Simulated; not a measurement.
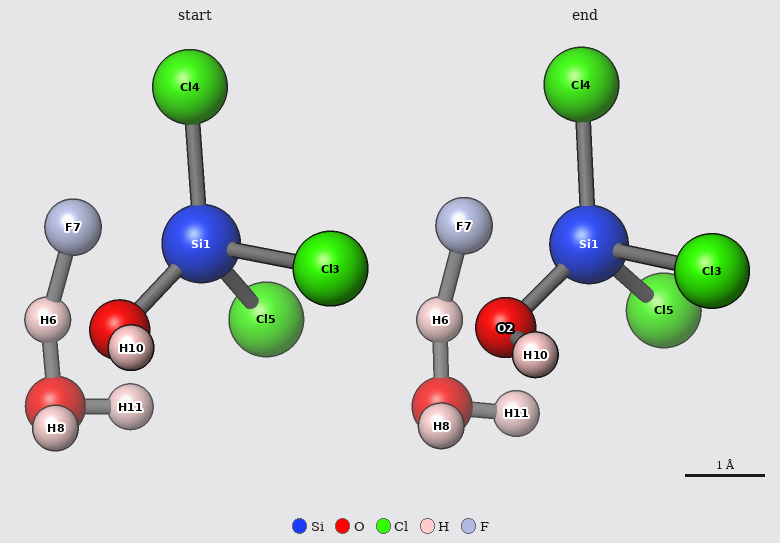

The structure of SiH4O2Cl3F before (left) and after (right) a constrained relaxation, at one scale.

The picture is a ball-and-stick view, seen from a free direction.

The reaction that was planned forms Si1–F7, H6–O9, O2–H8 and breaks Si1–O2, H6–F7, H8–O9 (atoms numbered from 1 in input order).

These are results of an electronic-structure code, RKS PBE0-D4/def2-SVP, not measurements. Set-up: held fixed: the distance between atoms 1 (Si) and 7 (F), the distance between atoms 6 (H) and 9 (O), the distance between atoms 2 (O) and 8 (H), the distance between atoms 1 (Si) and 2 (O), the distance between atoms 6 (H) and 7 (F), the distance between atoms 8 (H) and 9 (O), counting from 1; force threshold 0.04 eV/Å; at most 150 steps.

> Describe what moved and what it gained.

An H atom moves most after the best rigid fit: 0.22 Å. Largest moves by element: H 0.22 Å, Cl 0.15 Å, O 0.06 Å, F 0.06 Å, Si 0.03 Å. Near-neighbour distances that change, for instance: Cl–Si 2.011 → 2.048 Å, Cl–Si 2.096 → 2.113 Å, H–O 0.997 → 0.983 Å, H–O 0.955 → 0.967 Å. Among the angles between lasting bonds that change: Si–O–H 116.5° → 109.5°, O–Si–Cl 105.0° → 111.6°, Cl–Si–Cl 124.0° → 118.5°. Over 5 geometry steps the energy falls by 0.141 eV. The largest force component left free by the constraints goes from 0.72 to 0.028 eV/Å.

Cost: the PBE0-D4/def2-SVP run behind this (11 atoms in its input) took 29 s on 5 threads of AMD EPYC 7R13. The command was `dft run in.yaml --threads 5 --pin off --events-out ev --progress --plain --max-ram 66560MiB --backend cpu`. The host was shared, so the time is rough. The program was a development build.
